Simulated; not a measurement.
**TaNH$_{4}$ClF$_{3}$: molecular dynamics (part 1 of 5)**

The run: molecular dynamics of TaNH$_{4}$ClF$_{3}$. Method and program: RKS BHLYP-D4/def2-SVP.

It belongs to a series of runs on one base structure; here: dynamics from the highest image of the converged band. Figures and captions count atoms from 1; the log counts them from 0 in places.

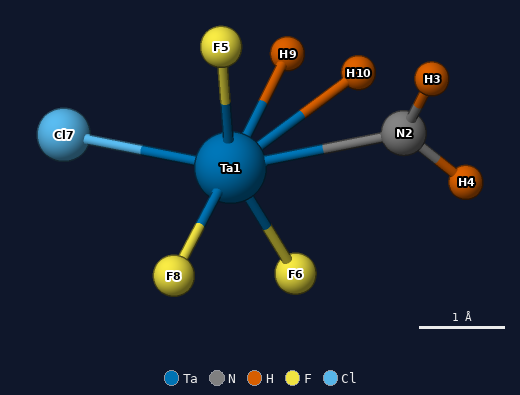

*The starting structure (ball-and-stick view, seen at a tilt; atoms are numbered from 1 in the order of the input). Sticks mark near contacts.*

Input file
```yaml
crystal:
  periodic: [false, false, false]
  atoms:
    - { symbol: Ta, position_ang: [0.092692, 0.194109, -0.110236] }
    - { symbol: "N", position_ang: [2.190189, 0.014414, -0.178755] }
    - { symbol: H, position_ang: [2.758107, -0.059333, 0.653405] }
    - { symbol: H, position_ang: [2.688466, -0.232878, -1.021959] }
    - { symbol: F, position_ang: [0.509863, 0.3892, 1.707818] }
    - { symbol: F, position_ang: [0.355626, 0.002868, -1.957317] }
    - { symbol: Cl, position_ang: [-1.804309, 1.525214, -0.172109] }
    - { symbol: F, position_ang: [-0.772033, -1.449727, 0.100347] }
    - { symbol: H, position_ang: [0.970601, 1.936475, -0.332415] }
    - { symbol: H, position_ang: [1.769399, 1.281059, -0.29458] }
basis:
  gaussian: { orbitals: def2-SVP }
hamiltonian:
  xc: { name: BHLYP }
  dispersion: d4
md:
  timestep: 0.5
  n_steps: 200
  ensemble: nve
  temperature: 100.0
  initial_velocities: maxwell_boltzmann
  seed: 4662
```

Command:
```bash
dft run input.yaml --threads 4 --pin off --max-ram 5120MiB --backend cpu --events-out ev --progress --plain --runs-dir out
```

The program's output
```
Engine: dft, x86_64-unknown-linux-gnu
Functional definition: BHLYP
  parameter a = 0.5
  exchange = (1 - a)*b88_x + a*exact_x
  correlation = lyp_c
1320 factors; integrals over basis functions are off by at most 3.0e-4 eV
mean field evaluation 1: about -23758.3965 eV, gradient 7.0e1 eV
mean field evaluation 2: about -23741.6013 eV, gradient 1.2e2 eV
mean field evaluation 4: about -23767.4234 eV, gradient 3.6e0 eV
mean field evaluation 8: about -23767.5999 eV, gradient 1.1e-1 eV
mean field evaluation 16: about -23767.6000 eV, gradient 1.1e-4 eV
mean field -23767.59996730 eV, -873.4431885404 hartree, gradient 2.4e-5 eV, S^2 0.000000; 0 other end points of the search recorded, 0 dependent functions left out
the calculation of the forces begins
reference -23767.60017703 eV, -873.4431962478 hartree; 34, 34 occupied and 92, 92 virtual orbitals, 1320 factors
md step     0: t =     0.00 fs  T =   100.0 K  F+E_penalty+E_count = -23767.86887300 eV  E_kin = 0.103408 eV  conserved = -23767.76546500 eV  (30 SCF iters)
these checks for a lower state are left out or cut short: starts, cluster_reference, orbital_swaps, neighbouring_geometries, increment
1320 factors; integrals over basis functions are off by at most 3.0e-4 eV
mean field -23767.59913650 eV, -873.4431580091 hartree, gradient 2.6e-5 eV, S^2 0.000000; 0 other end points of the search recorded, 0 dependent functions left out
the calculation of the forces begins
reference -23767.59934613 eV, -873.4431657128 hartree; 34, 34 occupied and 92, 92 virtual orbitals, 1320 factors
md step     1: t =     0.50 fs  T =    99.3 K  F+E_penalty+E_count = -23767.86810740 eV  E_kin = 0.102657 eV  conserved = -23767.76545017 eV  (37 SCF iters, 3 dispersion substeps)
[... from here on the SCF iterations and repeated set-up lines of each step are left out, up to the last step ...]
md step     2: t =     1.00 fs  T =    97.4 K  F+E_penalty+E_count = -23767.86610754 eV  E_kin = 0.100700 eV  conserved = -23767.76540773 eV  (37 SCF iters, 3 dispersion substeps)
md step     3: t =     1.50 fs  T =    94.9 K  F+E_penalty+E_count = -23767.86353728 eV  E_kin = 0.098181 eV  conserved = -23767.76535627 eV  (37 SCF iters, 3 dispersion substeps)
md step     4: t =     2.00 fs  T =    92.7 K  F+E_penalty+E_count = -23767.86119517 eV  E_kin = 0.095875 eV  conserved = -23767.76531987 eV  (37 SCF iters, 3 dispersion substeps)
md step     5: t =     2.50 fs  T =    91.2 K  F+E_penalty+E_count = -23767.85964801 eV  E_kin = 0.094334 eV  conserved = -23767.76531449 eV  (37 SCF iters, 3 dispersion substeps)
md step     6: t =     3.00 fs  T =    90.6 K  F+E_penalty+E_count = -23767.85898552 eV  E_kin = 0.093646 eV  conserved = -23767.76533920 eV  (37 SCF iters, 3 dispersion substeps)
md step     7: t =     3.50 fs  T =    90.4 K  F+E_penalty+E_count = -23767.85883413 eV  E_kin = 0.093457 eV  conserved = -23767.76537665 eV  (37 SCF iters, 3 dispersion substeps)
md step     8: t =     4.00 fs  T =    90.1 K  F+E_penalty+E_count = -23767.85862107 eV  E_kin = 0.093218 eV  conserved = -23767.76540345 eV  (37 SCF iters, 3 dispersion substeps)
md step     9: t =     4.50 fs  T =    89.5 K  F+E_penalty+E_count = -23767.85793493 eV  E_kin = 0.092532 eV  conserved = -23767.76540244 eV  (38 SCF iters, 3 dispersion substeps)
md step    10: t =     5.00 fs  T =    88.4 K  F+E_penalty+E_count = -23767.85679290 eV  E_kin = 0.091423 eV  conserved = -23767.76537025 eV  (38 SCF iters, 3 dispersion substeps)
md step    11: t =     5.50 fs  T =    87.4 K  F+E_penalty+E_count = -23767.85569806 eV  E_kin = 0.090381 eV  conserved = -23767.76531672 eV  (37 SCF iters, 3 dispersion substeps)
md step    12: t =     6.00 fs  T =    87.3 K  F+E_penalty+E_count = -23767.85549113 eV  E_kin = 0.090232 eV  conserved = -23767.76525868 eV  (37 SCF iters, 3 dispersion substeps)
md step    13: t =     6.50 fs  T =    88.8 K  F+E_penalty+E_count = -23767.85708957 eV  E_kin = 0.091877 eV  conserved = -23767.76521233 eV  (37 SCF iters, 3 dispersion substeps)
md step    14: t =     7.00 fs  T =    92.9 K  F+E_penalty+E_count = -23767.86123447 eV  E_kin = 0.096047 eV  conserved = -23767.76518712 eV  (36 SCF iters, 3 dispersion substeps)
md step    15: t =     7.50 fs  T =    99.8 K  F+E_penalty+E_count = -23767.86834268 eV  E_kin = 0.103160 eV  conserved = -23767.76518275 eV  (36 SCF iters, 3 dispersion substeps)
md step    16: t =     8.00 fs  T =   109.6 K  F+E_penalty+E_count = -23767.87851309 eV  E_kin = 0.113323 eV  conserved = -23767.76518999 eV  (45 SCF iters, 3 dispersion substeps)
md step    17: t =     8.50 fs  T =   122.3 K  F+E_penalty+E_count = -23767.89167768 eV  E_kin = 0.126482 eV  conserved = -23767.76519584 eV  (36 SCF iters, 3 dispersion substeps)
md step    18: t =     9.00 fs  T =   137.9 K  F+E_penalty+E_count = -23767.90782406 eV  E_kin = 0.142634 eV  conserved = -23767.76518973 eV  (36 SCF iters, 3 dispersion substeps)
md step    19: t =     9.50 fs  T =   156.7 K  F+E_penalty+E_count = -23767.92717047 eV  E_kin = 0.161996 eV  conserved = -23767.76517474 eV  (35 SCF iters, 3 dispersion substeps)
md step    20: t =    10.00 fs  T =   178.9 K  F+E_penalty+E_count = -23767.95013871 eV  E_kin = 0.184964 eV  conserved = -23767.76517499 eV  (36 SCF iters, 3 dispersion substeps)
md step    21: t =    10.50 fs  T =   204.8 K  F+E_penalty+E_count = -23767.97701524 eV  E_kin = 0.211780 eV  conserved = -23767.76523496 eV  (37 SCF iters, 3 dispersion substeps)
md step    22: t =    11.00 fs  T =   233.9 K  F+E_penalty+E_count = -23768.00732131 eV  E_kin = 0.241917 eV  conserved = -23767.76540384 eV  (36 SCF iters, 3 dispersion substeps)
md step    23: t =    11.50 fs  T =   264.4 K  F+E_penalty+E_count = -23768.03913777 eV  E_kin = 0.273436 eV  conserved = -23767.76570161 eV  (37 SCF iters, 3 dispersion substeps)
md step    24: t =    12.00 fs  T =   292.8 K  F+E_penalty+E_count = -23768.06888698 eV  E_kin = 0.302811 eV  conserved = -23767.76607606 eV  (37 SCF iters, 3 dispersion substeps)
md step    25: t =    12.50 fs  T =   315.1 K  F+E_penalty+E_count = -23768.09219726 eV  E_kin = 0.325828 eV  conserved = -23767.76636940 eV  (37 SCF iters, 3 dispersion substeps)
md step    26: t =    13.00 fs  T =   328.7 K  F+E_penalty+E_count = -23768.10622690 eV  E_kin = 0.339871 eV  conserved = -23767.76635588 eV  (37 SCF iters, 3 dispersion substeps)
md step    27: t =    13.50 fs  T =   335.5 K  F+E_penalty+E_count = -23768.11278913 eV  E_kin = 0.346892 eV  conserved = -23767.76589753 eV  (37 SCF iters, 3 dispersion substeps)
md step    28: t =    14.00 fs  T =   343.1 K  F+E_penalty+E_count = -23768.11995755 eV  E_kin = 0.354793 eV  conserved = -23767.76516457 eV  (37 SCF iters, 3 dispersion substeps)
md step    29: t =    14.50 fs  T =   362.2 K  F+E_penalty+E_count = -23768.13916652 eV  E_kin = 0.374499 eV  conserved = -23767.76466766 eV  (37 SCF iters, 3 dispersion substeps)
md step    30: t =    15.00 fs  T =   399.3 K  F+E_penalty+E_count = -23768.17774689 eV  E_kin = 0.412868 eV  conserved = -23767.76487907 eV  (37 SCF iters, 3 dispersion substeps)
md step    31: t =    15.50 fs  T =   451.2 K  F+E_penalty+E_count = -23768.23235113 eV  E_kin = 0.466598 eV  conserved = -23767.76575362 eV  (36 SCF iters, 3 dispersion substeps)
md step    32: t =    16.00 fs  T =   505.8 K  F+E_penalty+E_count = -23768.28977193 eV  E_kin = 0.523026 eV  conserved = -23767.76674564 eV  (37 SCF iters, 3 dispersion substeps)
md step    33: t =    16.50 fs  T =   548.8 K  F+E_penalty+E_count = -23768.33484914 eV  E_kin = 0.567540 eV  conserved = -23767.76730922 eV  (36 SCF iters, 3 dispersion substeps)
md step    34: t =    17.00 fs  T =   571.8 K  F+E_penalty+E_count = -23768.35860126 eV  E_kin = 0.591335 eV  conserved = -23767.76726625 eV  (37 SCF iters, 3 dispersion substeps)
md step    35: t =    17.50 fs  T =   574.8 K  F+E_penalty+E_count = -23768.36120342 eV  E_kin = 0.594435 eV  conserved = -23767.76676860 eV  (37 SCF iters, 3 dispersion substeps)
md step    36: t =    18.00 fs  T =   564.7 K  F+E_penalty+E_count = -23768.35000858 eV  E_kin = 0.583930 eV  conserved = -23767.76607831 eV  (36 SCF iters, 3 dispersion substeps)
md step    37: t =    18.50 fs  T =   551.4 K  F+E_penalty+E_count = -23768.33564121 eV  E_kin = 0.570223 eV  conserved = -23767.76541817 eV  (36 SCF iters, 3 dispersion substeps)
md step    38: t =    19.00 fs  T =   545.0 K  F+E_penalty+E_count = -23768.32847661 eV  E_kin = 0.563544 eV  conserved = -23767.76493310 eV  (36 SCF iters, 3 dispersion substeps)
md step    39: t =    19.50 fs  T =   552.7 K  F+E_penalty+E_count = -23768.33622915 eV  E_kin = 0.571520 eV  conserved = -23767.76470899 eV  (36 SCF iters, 3 dispersion substeps)
md step    40: t =    20.00 fs  T =   578.0 K  F+E_penalty+E_count = -23768.36247735 eV  E_kin = 0.597681 eV  conserved = -23767.76479662 eV  (36 SCF iters, 3 dispersion substeps)
md step    41: t =    20.50 fs  T =   619.5 K  F+E_penalty+E_count = -23768.40582505 eV  E_kin = 0.640609 eV  conserved = -23767.76521647 eV  (48 SCF iters, 3 dispersion substeps)
md step    42: t =    21.00 fs  T =   670.8 K  F+E_penalty+E_count = -23768.45964604 eV  E_kin = 0.693708 eV  conserved = -23767.76593834 eV  (36 SCF iters, 3 dispersion substeps)
md step    43: t =    21.50 fs  T =   721.3 K  F+E_penalty+E_count = -23768.51272933 eV  E_kin = 0.745894 eV  conserved = -23767.76683520 eV  (36 SCF iters, 3 dispersion substeps)
md step    44: t =    22.00 fs  T =   758.1 K  F+E_penalty+E_count = -23768.55151149 eV  E_kin = 0.783887 eV  conserved = -23767.76762478 eV  (36 SCF iters, 3 dispersion substeps)
md step    45: t =    22.50 fs  T =   770.5 K  F+E_penalty+E_count = -23768.56463739 eV  E_kin = 0.796763 eV  conserved = -23767.76787399 eV  (37 SCF iters, 3 dispersion substeps)
md step    46: t =    23.00 fs  T =   756.5 K  F+E_penalty+E_count = -23768.54947367 eV  E_kin = 0.782263 eV  conserved = -23767.76721086 eV  (37 SCF iters, 3 dispersion substeps)
md step    47: t =    23.50 fs  T =   726.6 K  F+E_penalty+E_count = -23768.51713690 eV  E_kin = 0.751361 eV  conserved = -23767.76577585 eV  (37 SCF iters, 3 dispersion substeps)
md step    48: t =    24.00 fs  T =   701.2 K  F+E_penalty+E_count = -23768.48962464 eV  E_kin = 0.725147 eV  conserved = -23767.76447760 eV  (37 SCF iters, 3 dispersion substeps)
md step    49: t =    24.50 fs  T =   698.1 K  F+E_penalty+E_count = -23768.48622182 eV  E_kin = 0.721850 eV  conserved = -23767.76437226 eV  (37 SCF iters, 3 dispersion substeps)
md step    50: t =    25.00 fs  T =   718.5 K  F+E_penalty+E_count = -23768.50849948 eV  E_kin = 0.742949 eV  conserved = -23767.76555059 eV  (37 SCF iters, 3 dispersion substeps)
md step    51: t =    25.50 fs  T =   746.6 K  F+E_penalty+E_count = -23768.53906123 eV  E_kin = 0.772030 eV  conserved = -23767.76703149 eV  (36 SCF iters, 3 dispersion substeps)
md step    52: t =    26.00 fs  T =   761.7 K  F+E_penalty+E_count = -23768.55545441 eV  E_kin = 0.787632 eV  conserved = -23767.76782212 eV  (36 SCF iters, 3 dispersion substeps)
md step    53: t =    26.50 fs  T =   751.6 K  F+E_penalty+E_count = -23768.54489748 eV  E_kin = 0.777228 eV  conserved = -23767.76766971 eV  (36 SCF iters, 3 dispersion substeps)
md step    54: t =    27.00 fs  T =   717.4 K  F+E_penalty+E_count = -23768.50878226 eV  E_kin = 0.741882 eV  conserved = -23767.76689978 eV  (37 SCF iters, 3 dispersion substeps)
md step    55: t =    27.50 fs  T =   669.6 K  F+E_penalty+E_count = -23768.45838285 eV  E_kin = 0.692426 eV  conserved = -23767.76595684 eV  (37 SCF iters, 3 dispersion substeps)
md step    56: t =    28.00 fs  T =   621.8 K  F+E_penalty+E_count = -23768.40818110 eV  E_kin = 0.643022 eV  conserved = -23767.76515901 eV  (37 SCF iters, 3 dispersion substeps)
md step    57: t =    28.50 fs  T =   586.1 K  F+E_penalty+E_count = -23768.37073458 eV  E_kin = 0.606061 eV  conserved = -23767.76467389 eV  (37 SCF iters, 3 dispersion substeps)
md step    58: t =    29.00 fs  T =   569.8 K  F+E_penalty+E_count = -23768.35378255 eV  E_kin = 0.589212 eV  conserved = -23767.76457042 eV  (37 SCF iters, 3 dispersion substeps)
md step    59: t =    29.50 fs  T =   574.5 K  F+E_penalty+E_count = -23768.35897379 eV  E_kin = 0.594112 eV  conserved = -23767.76486221 eV  (37 SCF iters, 3 dispersion substeps)
md step    60: t =    30.00 fs  T =   595.8 K  F+E_penalty+E_count = -23768.38161629 eV  E_kin = 0.616100 eV  conserved = -23767.76551661 eV  (37 SCF iters, 3 dispersion substeps)
md step    61: t =    30.50 fs  T =   623.6 K  F+E_penalty+E_count = -23768.41131546 eV  E_kin = 0.644888 eV  conserved = -23767.76642744 eV  (37 SCF iters, 3 dispersion substeps)
md step    62: t =    31.00 fs  T =   644.6 K  F+E_penalty+E_count = -23768.43390839 eV  E_kin = 0.666553 eV  conserved = -23767.76735557 eV  (37 SCF iters, 3 dispersion substeps)
md step    63: t =    31.50 fs  T =   645.6 K  F+E_penalty+E_count = -23768.43549140 eV  E_kin = 0.667602 eV  conserved = -23767.76788942 eV  (36 SCF iters, 3 dispersion substeps)
md step    64: t =    32.00 fs  T =   620.1 K  F+E_penalty+E_count = -23768.40884608 eV  E_kin = 0.641278 eV  conserved = -23767.76756770 eV  (37 SCF iters, 3 dispersion substeps)
md step    65: t =    32.50 fs  T =   574.2 K  F+E_penalty+E_count = -23768.36005177 eV  E_kin = 0.593765 eV  conserved = -23767.76628642 eV  (38 SCF iters, 3 dispersion substeps)
md step    66: t =    33.00 fs  T =   526.5 K  F+E_penalty+E_count = -23768.30920076 eV  E_kin = 0.544461 eV  conserved = -23767.76473945 eV  (38 SCF iters, 3 dispersion substeps)
md step    67: t =    33.50 fs  T =   498.4 K  F+E_penalty+E_count = -23768.27955873 eV  E_kin = 0.515437 eV  conserved = -23767.76412164 eV  (38 SCF iters, 3 dispersion substeps)
md step    68: t =    34.00 fs  T =   498.3 K  F+E_penalty+E_count = -23768.28026435 eV  E_kin = 0.515309 eV  conserved = -23767.76495578 eV  (49 SCF iters, 3 dispersion substeps)
md step    69: t =    34.50 fs  T =   514.9 K  F+E_penalty+E_count = -23768.29892602 eV  E_kin = 0.532445 eV  conserved = -23767.76648122 eV  (38 SCF iters, 3 dispersion substeps)
md step    70: t =    35.00 fs  T =   526.9 K  F+E_penalty+E_count = -23768.31233585 eV  E_kin = 0.544809 eV  conserved = -23767.76752689 eV  (38 SCF iters, 3 dispersion substeps)
md step    71: t =    35.50 fs  T =   518.3 K  F+E_penalty+E_count = -23768.30358965 eV  E_kin = 0.536009 eV  conserved = -23767.76758091 eV  (38 SCF iters, 3 dispersion substeps)
md step    72: t =    36.00 fs  T =   487.0 K  F+E_penalty+E_count = -23768.27042439 eV  E_kin = 0.503546 eV  conserved = -23767.76687830 eV  (38 SCF iters, 3 dispersion substeps)
md step    73: t =    36.50 fs  T =   441.6 K  F+E_penalty+E_count = -23768.22251923 eV  E_kin = 0.456608 eV  conserved = -23767.76591103 eV  (37 SCF iters, 3 dispersion substeps)
md step    74: t =    37.00 fs  T =   395.8 K  F+E_penalty+E_count = -23768.17430730 eV  E_kin = 0.409240 eV  conserved = -23767.76506730 eV  (37 SCF iters, 3 dispersion substeps)
md step    75: t =    37.50 fs  T =   361.9 K  F+E_penalty+E_count = -23768.13883087 eV  E_kin = 0.374283 eV  conserved = -23767.76454761 eV  (37 SCF iters, 3 dispersion substeps)
md step    76: t =    38.00 fs  T =   348.0 K  F+E_penalty+E_count = -23768.12430228 eV  E_kin = 0.359887 eV  conserved = -23767.76441521 eV  (37 SCF iters, 3 dispersion substeps)
md step    77: t =    38.50 fs  T =   356.1 K  F+E_penalty+E_count = -23768.13285854 eV  E_kin = 0.368197 eV  conserved = -23767.76466125 eV  (37 SCF iters, 3 dispersion substeps)
md step    78: t =    39.00 fs  T =   382.3 K  F+E_penalty+E_count = -23768.16060072 eV  E_kin = 0.395360 eV  conserved = -23767.76524026 eV  (39 SCF iters, 3 dispersion substeps)
md step    79: t =    39.50 fs  T =   418.1 K  F+E_penalty+E_count = -23768.19839877 eV  E_kin = 0.432339 eV  conserved = -23767.76606019 eV  (39 SCF iters, 3 dispersion substeps)
md step    80: t =    40.00 fs  T =   451.3 K  F+E_penalty+E_count = -23768.23359327 eV  E_kin = 0.466664 eV  conserved = -23767.76692944 eV  (40 SCF iters, 3 dispersion substeps)
md step    81: t =    40.50 fs  T =   469.8 K  F+E_penalty+E_count = -23768.25331121 eV  E_kin = 0.485810 eV  conserved = -23767.76750148 eV  (38 SCF iters, 3 dispersion substeps)
md step    82: t =    41.00 fs  T =   466.7 K  F+E_penalty+E_count = -23768.24998195 eV  E_kin = 0.482642 eV  conserved = -23767.76733966 eV  (38 SCF iters, 3 dispersion substeps)
md step    83: t =    41.50 fs  T =   446.2 K  F+E_penalty+E_count = -23768.22768480 eV  E_kin = 0.461436 eV  conserved = -23767.76624922 eV  (38 SCF iters, 3 dispersion substeps)
md step    84: t =    42.00 fs  T =   425.0 K  F+E_penalty+E_count = -23768.20421824 eV  E_kin = 0.439476 eV  conserved = -23767.76474215 eV  (37 SCF iters, 3 dispersion substeps)
md step    85: t =    42.50 fs  T =   424.3 K  F+E_penalty+E_count = -23768.20268720 eV  E_kin = 0.438730 eV  conserved = -23767.76395703 eV  (37 SCF iters, 3 dispersion substeps)
md step    86: t =    43.00 fs  T =   454.6 K  F+E_penalty+E_count = -23768.23476960 eV  E_kin = 0.470141 eV  conserved = -23767.76462833 eV  (37 SCF iters, 3 dispersion substeps)
md step    87: t =    43.50 fs  T =   506.9 K  F+E_penalty+E_count = -23768.29036426 eV  E_kin = 0.524134 eV  conserved = -23767.76623028 eV  (37 SCF iters, 3 dispersion substeps)
md step    88: t =    44.00 fs  T =   558.5 K  F+E_penalty+E_count = -23768.34513079 eV  E_kin = 0.577568 eV  conserved = -23767.76756256 eV  (37 SCF iters, 3 dispersion substeps)
md step    89: t =    44.50 fs  T =   590.0 K  F+E_penalty+E_count = -23768.37797995 eV  E_kin = 0.610067 eV  conserved = -23767.76791343 eV  (37 SCF iters, 3 dispersion substeps)
md step    90: t =    45.00 fs  T =   594.6 K  F+E_penalty+E_count = -23768.38221339 eV  E_kin = 0.614832 eV  conserved = -23767.76738138 eV  (37 SCF iters, 3 dispersion substeps)
md step    91: t =    45.50 fs  T =   578.7 K  F+E_penalty+E_count = -23768.36488178 eV  E_kin = 0.598433 eV  conserved = -23767.76644894 eV  (36 SCF iters, 3 dispersion substeps)
md step    92: t =    46.00 fs  T =   555.4 K  F+E_penalty+E_count = -23768.33986003 eV  E_kin = 0.574305 eV  conserved = -23767.76555521 eV  (36 SCF iters, 3 dispersion substeps)
md step    93: t =    46.50 fs  T =   537.7 K  F+E_penalty+E_count = -23768.32100027 eV  E_kin = 0.556051 eV  conserved = -23767.76494913 eV  (37 SCF iters, 3 dispersion substeps)
md step    94: t =    47.00 fs  T =   535.0 K  F+E_penalty+E_count = -23768.31795770 eV  E_kin = 0.553241 eV  conserved = -23767.76471648 eV  (37 SCF iters, 3 dispersion substeps)
md step    95: t =    47.50 fs  T =   550.9 K  F+E_penalty+E_count = -23768.33455764 eV  E_kin = 0.569707 eV  conserved = -23767.76485091 eV  (49 SCF iters, 3 dispersion substeps)
md step    96: t =    48.00 fs  T =   583.5 K  F+E_penalty+E_count = -23768.36873021 eV  E_kin = 0.603423 eV  conserved = -23767.76530763 eV  (36 SCF iters, 3 dispersion substeps)
md step    97: t =    48.50 fs  T =   625.9 K  F+E_penalty+E_count = -23768.41322166 eV  E_kin = 0.647207 eV  conserved = -23767.76601448 eV  (36 SCF iters, 3 dispersion substeps)
md step    98: t =    49.00 fs  T =   667.3 K  F+E_penalty+E_count = -23768.45690367 eV  E_kin = 0.690070 eV  conserved = -23767.76683358 eV  (36 SCF iters, 3 dispersion substeps)
md step    99: t =    49.50 fs  T =   696.0 K  F+E_penalty+E_count = -23768.48721005 eV  E_kin = 0.719714 eV  conserved = -23767.76749594 eV  (37 SCF iters, 3 dispersion substeps)
md step   100: t =    50.00 fs  T =   702.9 K  F+E_penalty+E_count = -23768.49450276 eV  E_kin = 0.726896 eV  conserved = -23767.76760665 eV  (37 SCF iters, 3 dispersion substeps)
md step   101: t =    50.50 fs  T =   687.7 K  F+E_penalty+E_count = -23768.47799573 eV  E_kin = 0.711133 eV  conserved = -23767.76686271 eV  (37 SCF iters, 3 dispersion substeps)
md step   102: t =    51.00 fs  T =   661.7 K  F+E_penalty+E_count = -23768.44973060 eV  E_kin = 0.684244 eV  conserved = -23767.76548702 eV  (36 SCF iters, 3 dispersion substeps)
md step   103: t =    51.50 fs  T =   644.2 K  F+E_penalty+E_count = -23768.43053686 eV  E_kin = 0.666137 eV  conserved = -23767.76440003 eV  (37 SCF iters, 3 dispersion substeps)
```

Time and hardware: the BHLYP-D4/def2-SVP dynamics run behind this (10 atoms in its input) took 7.1 min of wall time on 4 threads of AMD EPYC 7R43 (Zen 3), with a peak memory of 0.35 GiB. The host was shared with other jobs. The program was a development build.
